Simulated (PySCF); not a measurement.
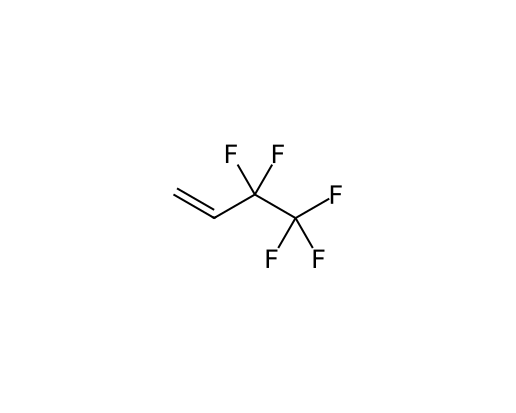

Computed geometry: PBE0-D3(BJ)/def2-SVP optimisation. No frequency run is at hand to confirm it as a minimum. Program: PySCF 2.14.0.

At this fixed geometry, give dipole (D), HOMO–LUMO gap (eV) at these levels: B3LYP/pcJ-1; PBE0/pcSseg-1; ωB97X-D/def2-SVPD; ωB97X-D/pcSseg-2.

```tsv
level	dipole (D)	HOMO–LUMO gap (eV)
B3LYP/pcJ-1	2.39	7.39
PBE0/pcSseg-1	2.38	7.87
ωB97X-D/def2-SVPD	2.53	11.55
ωB97X-D/pcSseg-2	2.46	11.50
```

Time and hardware: 4 timed runs behind this (inputs of 12 atoms) needed 17 to 98 s of wall time each, on one thread (processor not recorded).
